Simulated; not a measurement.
# TlSi5: from a guess to a relaxed structure

The task: take a trial cell of TlSi5 to zero force and stress.

Computed with an electronic-structure code (DFT PBE, scalar-relativistic, plane waves, PAW, unless a step's input says otherwise).

### Step 1. The system as given

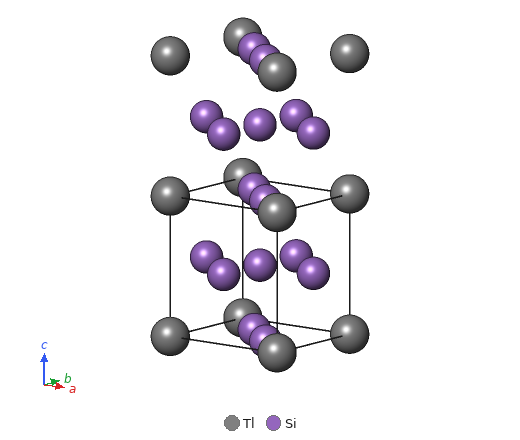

Start, viewed slightly off an axis; thallium grey, silicon purple. 1×1×2 cells are drawn. Atoms on the faces are drawn again on the opposite ones.

Coordinates:

```
CELL_PARAMETERS angstrom
5.49207 0.00000 0.00000
-2.74603 4.75627 0.00000
0.00000 0.00000 4.29676
ATOMIC_POSITIONS crystal
Tl 0.00000 0.00000 0.00000
Si 0.50000 0.00000 0.50000
Si 0.50000 0.50000 0.50000
Si 0.00000 0.50000 0.50000
Si 0.33333 0.66667 0.00000
Si 0.66667 0.33333 0.00000
```

Recipe of the guess: species swapped into a database cell of LaIr5 (P6/mmm, No. 191), with Tl on the La sites and Si on the Ir sites. Its size is a rough estimate.

### Step 2. Probe: one point on a coarse mesh

Input file input.yaml:

```yaml
crystal:
  lattice:
    - [5.49206618, 0.0, 0.0]
    - [-2.74603309, 4.75626883, 0.0]
    - [0.0, 0.0, 4.29676391]
  atoms:
    - { symbol: Tl, position: [0.0, 0.0, 0.0] }
    - { symbol: Si, position: [0.5, 0.0, 0.5] }
    - { symbol: Si, position: [0.5, 0.5, 0.5] }
    - { symbol: Si, position: [0.0, 0.5, 0.5] }
    - { symbol: Si, position: [0.33333333, 0.66666667, 0.0] }
    - { symbol: Si, position: [0.66666667, 0.33333333, 0.0] }
basis:
  ecutwfc: 420
kpoints:
  mp_grid: { grid: [6, 6, 4] }
hamiltonian:
  xc: pbe
scf:
  occupations: { method: gaussian, width: 0.1 }
  lower_state_search: "off"
output:
  forces: true
  stress: true
  eigenvalues: true
```

The run is started by

```bash
$ dft run input.yaml --threads 1 --pin off --max-ram 2560MiB --backend cpu --events-out ev --progress --plain --runs-dir out
```

Output (excerpt; [...] marks lines left out):

```text
[...]
SCF converged after 6 iterations
Free energy (F): -14619.836366 eV
[...]
E sigma→0 (E₀):  -14619.825340 eV
Entropy (-TS):   -0.022052 eV (-3.675 meV/atom)
Fermi energy:    9.271885 eV
[...]
--- Forces (eV/Å), atoms counted from 1 ---
  atom   1  Tl    -0.00000000     0.00000000     0.00000000
  atom   2  Si    -0.00000000    -0.00000000     0.00000000
  atom   3  Si     0.00000000     0.00000000     0.00000000
  atom   4  Si     0.00000000     0.00000000     0.00000000
  atom   5  Si    -0.00000000     0.00000000     0.00000000
  atom   6  Si    -0.00000000    -0.00000000     0.00000000
[...]
--- Stress (GPa, compression-positive) ---
       -0.668412       0.000000       0.000000
        0.000000      -0.668412       0.000000
        0.000000       0.000000      -3.771388
  P = ⅓ Tr σ = -1.7027 GPa (-17.027 kbar)
--- Band table (eV; the first three rows and the last of 21) ---
  k-point 0: bands = ["-3.7386", "-2.2754", "-2.2754", "-2.1968", "-2.1367", "-2.1367", "0.9654", "2.6014", "2.6014", "3.6244", "4.0205", "4.9375", "4.9375", "5.1483", "8.2418", "8.7071", "9.5571", "9.5571", "10.5388", "10.5388", "11.7027", "11.7027", "13.6856"]
[...]
```

Wall time 0.99 s (1 thread of AMD EPYC 9R45 (Zen 5), shared host); peak memory 0.42 GiB.

From the probe: pressure -1.7 GPa, largest force 0.00 eV/Å, gap on this mesh none (metal). The coarse relaxation is skipped.

### Step 3. Final relaxation

Changes to input.yaml since step 2:

```diff
@@ -15,3 +15,3 @@
 kpoints:
-  mp_grid: { grid: [6, 6, 4] }
+  mp_grid: { grid: [12, 12, 10] }
 hamiltonian:
@@ -20,3 +20,2 @@
   occupations: { method: gaussian, width: 0.1 }
-  lower_state_search: "off"
 output:
@@ -25 +24,6 @@
   eigenvalues: true
+relax:
+  adjacent_minimum: "off"
+  f_tol: 0.01
+  max_steps: 80
+  cell: { stress_tol: 0.05 }
```

The run is started by

```bash
$ dft run input.yaml --threads 1 --pin off --max-ram 2560MiB --backend cpu --events-out ev --progress --plain --runs-dir out
```

Output:

```text
Warning: RAYON_NUM_THREADS=1 ignored (pool sized by the plan → 1); use --threads N
Engine: dft, x86_64-unknown-linux-gnu
Pseudopotentials: kind: paw
Pseudopotential: Tl, paw, valence charge 13, recommended cutoff 420 eV (normal), Tl.paw
Pseudopotential: Si, paw, valence charge 4, recommended cutoff 420 eV (normal), Si.paw
Functional definition: PBE
  parameter kappa = 0.804
  parameter beta = 0.06672455060314922
  exchange = pbe_x(kappa = kappa, mu = beta*pi^2/3)
  correlation = pbe_c(beta = beta)
Crystal: 6 atoms, lattice volume = 112.239 Å³
Basis set: ecut = 420 eV, 2241 PW (Γ), exchange–correlation on 80×80×60 points (8 copies of the dense FFT grid, shifted against one another)
Bands: 23, of which v1, the nominal top of the filled ones, is band 17 counted from 1 (16 counted from 0)
Symmetry: 24 space group operations
Space group: P6/mmm (ITA 191), of the structure as read, at distance tolerance 4.8e-5 Å
k-points: 114 of 1440
Non-local potential: Tl, projectors of the file, l = 0: 2, l = 1: 2, l = 2: 2, l = 3: 1
Non-local potential: Si, projectors of the file, l = 0: 2, l = 1: 2, l = 2: 2
PAW form: soft (Blöchl's): semilocal exchange-correlation on the pseudo side does not see the compensation charge
PAW one-centre angular grid: Tl, 590 points (default); XC on 64 Gauss nodes
PAW one-centre angular grid: Si, 110 points (default); XC on 64 Gauss nodes
Initial density: superposition of atomic densities (neutral atoms: chi_scale 0, normalization atom), corrected by the library's trained network
Initial wavefunctions: pseudopotential atomic-orbital guess
Functional: x = pbe(κ = 0.804, μ = 0.2195149727645171), c = pbe(β = 0.06672455060314922)
SCF iter   1: F=—  HF=-14620.071311 eV  |F-HF|=—  |Δ(HF+E_count)|=         —  Δρ=1.62e-3  dr2=2.27e-3  ethr=1.77e-3  ⟨swp⟩=6.3  Hψ=13553  notcnv=0
preconditioner: auto → Kerker (q_TF=auto, 2.225 Å⁻¹)  [metal: Δε(μ)=0.018 eV  Ē_g=9.239 eV  σ=0.100 eV  W_gap=0.10  n_scr=20 (ndim 8)  ℏωp=20.1 eV  f_vac=0.000  D(μ)=2.17/eV (n_scr^D=8)]
SCF iter   2: F=—  HF=-14620.072231 eV  |F-HF|=—  |Δ(HF+E_count)|=   9.20e-4  Δρ=1.01e-3  dr2=9.66e-4  ethr=6.87e-6  ⟨swp⟩=2.0  Hψ=5265  notcnv=0
SCF iter   3: F=—  HF=-14620.072360 eV  |F-HF|=—  |Δ(HF+E_count)|=   1.29e-4  Δρ=1.48e-4  dr2=3.83e-5  ethr=2.93e-6  ⟨swp⟩=2.2  Hψ=4279  notcnv=0
SCF iter   4: F=—  HF=-14620.072352 eV  |F-HF|=—  |Δ(HF+E_count)|=   7.99e-6  Δρ=7.58e-5  dr2=8.14e-6  ethr=1.16e-7  ⟨swp⟩=2.6  Hψ=4310  notcnv=0
SCF iter   5: F=—  HF=-14620.072354 eV  |F-HF|=—  |Δ(HF+E_count)|=   1.93e-6  Δρ=1.79e-5  dr2=8.91e-7  ethr=2.47e-8  ⟨swp⟩=2.5  Hψ=3867  notcnv=0
SCF iter   6: F=—  HF=-14620.072354 eV  |F-HF|=—  |Δ(HF+E_count)|=   1.02e-7  Δρ=6.46e-6  dr2=1.30e-7  ethr=2.70e-9  ⟨swp⟩=2.5  Hψ=3857  notcnv=0
SCF iter   7: F=-14620.072354 eV  HF=-14620.072354 eV  |F-HF|=6.15e-9  |Δ(HF+E_count)|=   2.47e-8  Δρ=1.92e-6  dr2=8.15e-9  ethr=3.03e-10  ⟨swp⟩=7.4  Hψ=11581  notcnv=0
SCF 1 converged in 7 iterations: F = -14620.072354 eV  dr2 = 8.15e-9
relax step   1: F+E_penalty+E_count = -14620.07235364 eV  Δ(F+E_penalty+E_count) = +0.000e0 eV  max|allowed force component| = 1.966e-17 eV/Å  Δτ_max = 0.0000 Å  P = -2.179 GPa  Ω = 112.239 Å³  (7 SCF iters, dr2 threshold 1.00e-7 eV, accepted)
Crystal: 6 atoms, lattice volume = 109.441 Å³
Basis set: ecut = 420 eV, 2119 PW (Γ), exchange–correlation on 80×80×60 points (8 copies of the dense FFT grid, shifted against one another)
Initial density: handed on by an earlier stage of this run
Initial wavefunctions: those handed on with the density
iter 1 solved again at ethr=2.45e-5 eV; its pass at ethr=3.10e-3 eV (dr2=8.09e-3 eV) is discarded
SCF iter   1: F=—  HF=-14620.121088 eV  |F-HF|=—  |Δ(HF+E_count)|=         —  Δρ=1.88e-3  dr2=8.11e-3  ethr=2.45e-5  ⟨swp⟩=1.4  Hψ=17436  notcnv=0
preconditioner: auto → Kerker (q_TF=auto, 2.234 Å⁻¹)  [metal: Δε(μ)=0.026 eV  Ē_g=9.318 eV  σ=0.100 eV  W_gap=0.14  n_scr=20 (ndim 8)  ℏωp=20.4 eV  f_vac=0.000  D(μ)=2.40/eV (n_scr^D=8)]
SCF iter   2: F=—  HF=-14620.119411 eV  |F-HF|=—  |Δ(HF+E_count)|=   1.68e-3  Δρ=1.12e-3  dr2=2.88e-3  ethr=2.45e-5  ⟨swp⟩=1.0  Hψ=2630  notcnv=0
SCF iter   3: F=—  HF=-14620.118514 eV  |F-HF|=—  |Δ(HF+E_count)|=   8.96e-4  Δρ=1.13e-4  dr2=3.50e-5  ethr=8.74e-6  ⟨swp⟩=2.4  Hψ=3722  notcnv=0
SCF iter   4: F=—  HF=-14620.118498 eV  |F-HF|=—  |Δ(HF+E_count)|=   1.63e-5  Δρ=3.28e-5  dr2=1.60e-6  ethr=1.06e-7  ⟨swp⟩=2.4  Hψ=4054  notcnv=0
SCF iter   5: F=-14620.118498 eV  HF=-14620.118498 eV  |F-HF|=6.77e-8  |Δ(HF+E_count)|=   2.88e-7  Δρ=7.57e-6  dr2=1.20e-7  ethr=1.82e-9  ⟨swp⟩=6.1  Hψ=12140  notcnv=0
SCF 2 converged in 5 iterations: F = -14620.118498 eV  dr2 = 1.20e-7
relax step   2: F+E_penalty+E_count = -14620.11849753 eV  Δ(F+E_penalty+E_count) = -4.614e-2 eV  max|allowed force component| = 5.320e-17 eV/Å  Δτ_max = 0.0000 Å  P = -0.490 GPa  Ω = 109.441 Å³  energy of the carried Pulay correction = +5.657e-4 eV  (5 SCF iters, dr2 threshold 6.00e-7 eV, accepted)
Crystal: 6 atoms, lattice volume = 108.426 Å³
Basis set: ecut = 420 eV, 2107 PW (Γ), exchange–correlation on 80×80×60 points (8 copies of the dense FFT grid, shifted against one another)
iter 1 solved again at ethr=1.13e-6 eV; its pass at ethr=3.10e-3 eV (dr2=3.74e-4 eV) is discarded
SCF iter   1: F=—  HF=-14620.120052 eV  |F-HF|=—  |Δ(HF+E_count)|=         —  Δρ=3.43e-4  dr2=3.78e-4  ethr=1.13e-6  ⟨swp⟩=2.1  Hψ=14909  notcnv=0
preconditioner: auto → Kerker (q_TF=auto, 2.238 Å⁻¹)  [metal: Δε(μ)=0.005 eV  Ē_g=9.365 eV  σ=0.100 eV  W_gap=0.03  n_scr=20 (ndim 8)  ℏωp=20.5 eV  f_vac=0.000  D(μ)=2.27/eV (n_scr^D=8)]
SCF iter   2: F=—  HF=-14620.119964 eV  |F-HF|=—  |Δ(HF+E_count)|=   8.77e-5  Δρ=2.07e-4  dr2=1.35e-4  ethr=1.13e-6  ⟨swp⟩=1.0  Hψ=2622  notcnv=0
SCF iter   3: F=—  HF=-14620.119918 eV  |F-HF|=—  |Δ(HF+E_count)|=   4.59e-5  Δρ=4.10e-5  dr2=6.04e-6  ethr=4.09e-7  ⟨swp⟩=2.6  Hψ=3694  notcnv=0
SCF iter   4: F=-14620.119916 eV  HF=-14620.119916 eV  |F-HF|=2.33e-7  |Δ(HF+E_count)|=   1.83e-6  Δρ=1.43e-5  dr2=4.60e-7  ethr=1.82e-9  ⟨swp⟩=4.0  Hψ=12975  notcnv=0
SCF 3 converged in 4 iterations: F = -14620.119916 eV  dr2 = 4.60e-7
relax step   3: F+E_penalty+E_count = -14620.11991620 eV  Δ(F+E_penalty+E_count) = -1.419e-3 eV  max|allowed force component| = 2.390e-17 eV/Å  Δτ_max = 0.0000 Å  P = +0.106 GPa  Ω = 108.426 Å³  energy of the carried Pulay correction = +7.697e-4 eV  (4 SCF iters, dr2 threshold 6.00e-7 eV, accepted)
Crystal: 6 atoms, lattice volume = 108.610 Å³
iter 1 solved again at ethr=3.35e-8 eV; its pass at ethr=3.10e-3 eV (dr2=1.11e-5 eV) is discarded
SCF iter   1: F=—  HF=-14620.119964 eV  |F-HF|=—  |Δ(HF+E_count)|=         —  Δρ=6.59e-5  dr2=1.12e-5  ethr=3.35e-8  ⟨swp⟩=2.1  Hψ=14987  notcnv=0
preconditioner: auto → Kerker (q_TF=auto, 2.237 Å⁻¹)  [metal: Δε(μ)=0.009 eV  Ē_g=9.365 eV  σ=0.100 eV  W_gap=0.05  n_scr=20 (ndim 8)  ℏωp=20.5 eV  f_vac=0.000  D(μ)=2.26/eV (n_scr^D=8)]
SCF iter   2: F=—  HF=-14620.119956 eV  |F-HF|=—  |Δ(HF+E_count)|=   8.55e-6  Δρ=3.83e-5  dr2=3.52e-6  ethr=3.35e-8  ⟨swp⟩=1.2  Hψ=2779  notcnv=0
SCF iter   3: F=—  HF=-14620.119955 eV  |F-HF|=—  |Δ(HF+E_count)|=   1.18e-6  Δρ=7.21e-6  dr2=1.46e-7  ethr=1.07e-8  ⟨swp⟩=2.5  Hψ=3752  notcnv=0
SCF iter   4: F=-14620.119955 eV  HF=-14620.119955 eV  |F-HF|=6.84e-9  |Δ(HF+E_count)|=   4.67e-8  Δρ=1.98e-6  dr2=9.74e-9  ethr=1.41e-10  ⟨swp⟩=4.3  Hψ=9237  notcnv=0
SCF 4 converged in 4 iterations: F = -14620.119955 eV  dr2 = 9.74e-9
relax step   4: F+E_penalty+E_count = -14620.11995471 eV  Δ(F+E_penalty+E_count) = -3.850e-5 eV  max|allowed force component| = 2.274e-17 eV/Å  Δτ_max = 0.0000 Å  P = +0.000 GPa  Ω = 108.610 Å³  energy of the carried Pulay correction = +7.328e-4 eV  (4 SCF iters, dr2 threshold 4.66e-8 eV, accepted)
Initial wavefunctions: pseudopotential atomic-orbital guess (no wavefunctions were taken with the density)
iter 1 solved again at ethr=2.14e-7 eV; its pass at ethr=3.10e-3 eV (dr2=7.07e-5 eV) is discarded
SCF iter   1: F=—  HF=-14620.119350 eV  |F-HF|=—  |Δ(HF+E_count)|=         —  Δρ=3.75e-5  dr2=2.46e-7  ethr=2.14e-7  ⟨swp⟩=3.0  Hψ=20983  notcnv=0
preconditioner: auto → Kerker (q_TF=auto, 2.237 Å⁻¹)  [metal: Δε(μ)=0.009 eV  Ē_g=9.364 eV  σ=0.100 eV  W_gap=0.05  n_scr=20 (ndim 8)  ℏωp=20.5 eV  f_vac=0.000  D(μ)=2.26/eV (n_scr^D=8)]
SCF iter   2: F=—  HF=-14620.119345 eV  |F-HF|=—  |Δ(HF+E_count)|=   5.31e-6  Δρ=1.93e-5  dr2=5.44e-8  ethr=7.46e-10  ⟨swp⟩=2.2  Hψ=4481  notcnv=0
SCF iter   3: F=—  HF=-14620.119345 eV  |F-HF|=—  |Δ(HF+E_count)|=   2.10e-7  Δρ=2.66e-6  dr2=1.69e-9  ethr=1.65e-10  ⟨swp⟩=2.0  Hψ=4305  notcnv=0
SCF iter   4: F=—  HF=-14620.119345 eV  |F-HF|=—  |Δ(HF+E_count)|=   4.07e-9  Δρ=1.93e-7  dr2=7.76e-11  ethr=5.12e-12  ⟨swp⟩=2.0  Hψ=4252  notcnv=0
SCF iter   5: F=-14620.119345 eV  HF=-14620.119345 eV  |F-HF|=0.00e0  |Δ(HF+E_count)|=    0.00e0  Δρ=6.60e-8  dr2=1.18e-11  ethr=1.00e-12  ⟨swp⟩=4.9  Hψ=10322  notcnv=0
SCF 5 converged in 5 iterations: F = -14620.119345 eV  dr2 = 1.18e-11
relax step   5: F+E_penalty+E_count = -14620.11934480 eV  Δ(F+E_penalty+E_count) = +6.099e-4 eV  max|allowed force component| = 4.009e-17 eV/Å  Δτ_max = 0.0000 Å  P = -0.007 GPa  Ω = 108.610 Å³  stress off target by 1.01e-2 GPa  SCF on the basis re-selected at this cell (its energy is not comparable with the rows above)  (5 SCF iters)
basis re-selected at this cell: Δ(F+E_penalty+E_count) = +6.099e-4 eV, ΔP = -0.007 GPa vs the last step (what re-selecting the basis moved, of the pressure what is left beyond the Pulay correction that the steps carried, after the strain that the cell walked since its last selection, with what the two solves' SCF thresholds leave and, on support functions, any second-order correction that the steps lacked; it is no measure of the basis error at this ecutwfc). This SCF's stress stands 1.01e-2 GPa from its target on what of the cell is left free (relax.cell.stress_tol is 5.00e-2 GPa) and its largest allowed force component is 4.01e-17 eV/Å (relax.f_tol is 1.00e-2 eV/Å): within both
SCF converged after 5 iterations
Free energy (F): -14620.119345 eV
Harris-Foulkes:  -14620.119345 eV  (|F-HF|=0.00e0)
Internal energy: -14620.108026 eV  (E = F + TS)
E sigma→0 (E₀):  -14620.113685 eV
Entropy (-TS):   -0.011319 eV (-1.886 meV/atom)
Fermi energy:    9.611039 eV
--- Per-component energies (eV) ---
  E_band       = 81.715340
  E_kinetic    = 533.697383
  E_local      = -1072.894940  (includes V_loc(G=0)·N_el)
  E_nonlocal   = 444.978121
  E_hartree    = 417.940087
  E_xc         = -508.560676
  E_vxc        = -378.166079  (∫ρ·V_xc dr)
  E_paw        = -12724.596174  (= ΣΔE_a)
  E_vpaw       = -281.779357  (= ΣTr[D̂ρ^β])
  E_aug_tail   = 0.000070  (compensation charges beyond the density's cutoff)
  E_ewald      = -1710.671897
  E_smearing   = -0.011319  (= −TS)
  E_closure    = -0.000000  (closes the sum)
  Σ components = -14620.119345   (vs F -14620.119345, Δ=0.00e0)
--- Forces (eV/Å), atoms counted from 1 ---
  atom   1  Tl    -0.00000000    -0.00000000     0.00000000
  atom   2  Si     0.00000000    -0.00000000     0.00000000
  atom   3  Si     0.00000000     0.00000000     0.00000000
  atom   4  Si     0.00000000     0.00000000     0.00000000
  atom   5  Si    -0.00000000     0.00000000     0.00000000
  atom   6  Si     0.00000000    -0.00000000     0.00000000
  max |Σ_I F_I| component: 9.25e-18 eV/Å
--- Stress (GPa, compression-positive) ---
       -0.010081       0.000000       0.000000
        0.000000      -0.010081       0.000000
        0.000000       0.000000      -0.000790
  P = ⅓ Tr σ = -0.0070 GPa (-0.070 kbar)
--- Band table (eV; the first three rows and the last of 114) ---
  k-point 0: bands = ["-3.5967", "-1.8716", "-1.8716", "-1.7990", "-1.7207", "-1.7207", "1.1082", "2.8170", "2.8170", "4.1182", "4.4188", "5.1310", "5.1310", "5.7147", "8.6143", "9.4962", "9.9809", "9.9809", "11.2800", "11.2800", "12.4236", "12.4236", "14.3229"]
  k-point 1: bands = ["-3.5158", "-1.8679", "-1.8679", "-1.7887", "-1.7276", "-1.7276", "1.1885", "2.8846", "2.8846", "3.0714", "4.7125", "5.2234", "5.2234", "6.6770", "7.5180", "9.0681", "9.0681", "10.7300", "11.7270", "11.7270", "12.3283", "12.3283", "13.1656"]
  k-point 2: bands = ["-3.2750", "-1.8581", "-1.8581", "-1.7622", "-1.7455", "-1.7455", "1.4288", "1.7851", "3.0857", "3.0857", "4.9383", "5.4969", "5.4969", "6.2172", "7.8580", "7.8580", "8.3503", "10.5441", "10.5441", "11.7905", "12.4398", "13.9378", "13.9378"]
  k-point 113: bands = ["-1.9124", "-1.9124", "-1.8467", "-1.8467", "-1.7132", "-0.0941", "-0.0941", "0.5988", "0.5988", "2.4085", "2.7532", "7.1761", "7.3409", "7.3409", "8.2045", "8.2045", "8.4227", "11.9911", "12.1386", "12.6756", "12.6756", "14.1025", "14.1025"]
--- Relaxed structure (4 steps of the walk, 4 accepted, 1 SCFs on fresh bases) ---
  F+E_penalty+E_count = -14620.11934480 eV   max|allowed force component| = 4.009e-17 eV/Å   (the final SCF, on the basis selected at the relaxed cell)
  cell:  # Å, volume = 108.6098 Å³
    - [5.477649473892673, 0.0, 0.0]
    - [-2.7388247369463365, 4.7437835974175195, 0.0]
    - [0.0, 0.0, 4.179744489029883]
  atoms:
    - { symbol: Tl, position: [-3.4998818186172797e-35, -1.3743532393336668e-35, 0.0] }
    - { symbol: Si, position: [0.5, -3.4200657336871054e-35, 0.5] }
    - { symbol: Si, position: [0.5, 0.5, 0.5] }
    - { symbol: Si, position: [0.0, 0.5, 0.5] }
    - { symbol: Si, position: [0.3333333333333333, 0.6666666666666666, 0.0] }
    - { symbol: Si, position: [0.6666666666666666, 0.3333333333333333, 0.0] }
```

Run time: 23 s. Hardware: 1 thread of AMD EPYC 9R45 (Zen 5), shared host; peak memory 0.59 GiB.

The steps of the relaxation:

```
step  energy from step 1 (eV/cell)  largest force component (eV/Å)  pressure (GPa)  volume (Å³)
   1                        0.0000                          0.0000           -2.18       112.24
   2                       -0.0461                          0.0000           -0.49       109.44
   3                       -0.0476                          0.0000            0.11       108.43
   4                       -0.0476                          0.0000            0.00       108.61
   5                       -0.0470                          0.0000           -0.01       108.61
```

Step 1 is the start. Step 5 repeats the geometry before it on a plane-wave basis chosen anew for that cell, so its energy need not be comparable with the rows above.

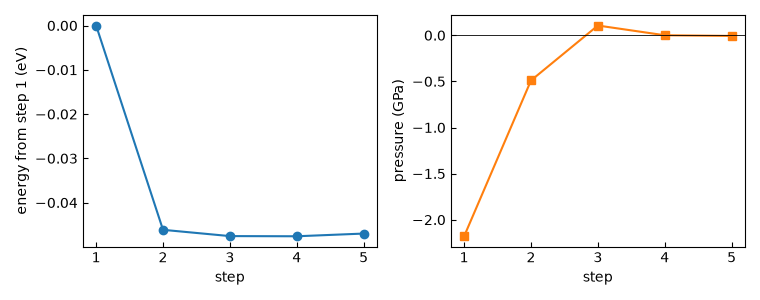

Energy and pressure along the relaxation.

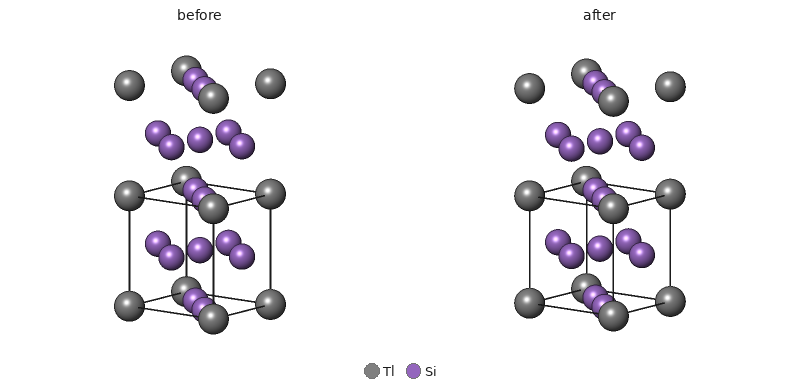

Before and after, at one scale.

|  | before | after | change |
| --- | --- | --- | --- |
| a (Å) | 5.492 | 5.478 | -0.3 % |
| b (Å) | 5.492 | 5.478 | -0.3 % |
| c (Å) | 4.297 | 4.180 | -2.7 % |
| volume (Å³/atom) | 18.71 | 18.10 | -3.2 % |
| shortest distance (Å) | 2.670 | 2.621 | -1.8 % |
| space group (0.01 Å) | P6/mmm | P6/mmm | same |

The run keeps the 24 symmetry operations of the start, so it could not have lowered the symmetry.

[end of part 1 of 2]
